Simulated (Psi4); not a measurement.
# Run report: SiHCl2, field calculation

- system: SiHCl2, multiplicity 2, SMILES Cl[SiH]Cl
- method: B97-2/cc-pVTZ-F12, UKS, dispersion D3(BJ)+ATM, in an applied electric field (Psi4 1.11)

The run did not end well. The geometry comes from this level: PBE0-D4/def2-TZVP.

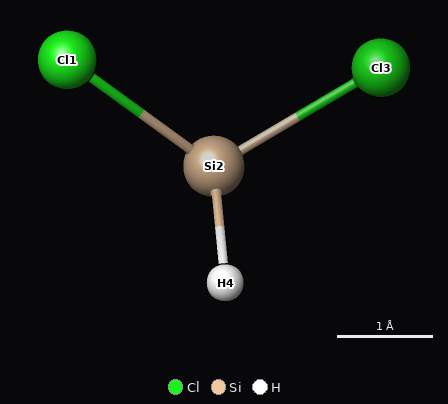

*The structure as given in the input (ball-and-stick view, seen at a tilt; atoms are numbered from 1 in the order of the input).*

**Input (input.in)**
```
memory 1600 mb

molecule system {
  0 2
  Cl    -1.646600     0.177800     0.889400
  Si     0.187600    -0.414200     0.200000
  Cl     0.250900    -0.281300    -1.841700
  H      1.208200     0.517700     0.752400
  symmetry c3v
  no_reorient
  no_com
}

set globals {
  basis          cc-pVTZ-F12
  reference      uks
  perturb_h      true
  perturb_with   dipole
  perturb_dipole [0.0, 0.0, 0.02]
}

energy_value, wavefunction = energy("b97-2-d3bjatm", return_wfn=True)
print_variables()
```

Command:
```bash
psi4 -n 1 input.in input.out
```

**Output**
```
Psi4 1.11 release

RuntimeError:
Fatal Error: PointGroup: Unknown point group name provided.

Printing out the relevant lines from the Psithon --> Python processed input file:
    from psi4.driver.wrapper_database import database, db, DB_RGT, DB_RXN
    from psi4.driver.wrapper_autofrag import auto_fragments
    psi4_io = core.IOManager.shared_object()
    core.set_memory_bytes(1600000000)

--> system = geometry("""
      0 2
      Cl    -1.646600     0.177800     0.889400
      Si     0.187600    -0.414200     0.200000
      Cl     0.250900    -0.281300    -1.841700
      H      1.208200     0.517700     0.752400

!----------------------------------------------------------------------------------!
!                                                                                  !
! Fatal Error: PointGroup: Unknown point group name provided.                      !
!                                                                                  !
!----------------------------------------------------------------------------------!

    Psi4 run time: 0:00:00.00
```

**What the run reported**

- outcome: ended with an error
- hardware: 1 thread of INTEL XEON PLATINUM @ 2.30GHz (Emerald Rapids), 24 GiB of memory available, shared host
- wall time: 0.68 s
- peak memory: 0.13 GiB

**What went wrong**

Some settings of this run were drawn to be unusual or wrong (symmetry set to c3v (from c1)). The run ended with an error: “Fatal Error: PointGroup: Unknown point group name provided.”
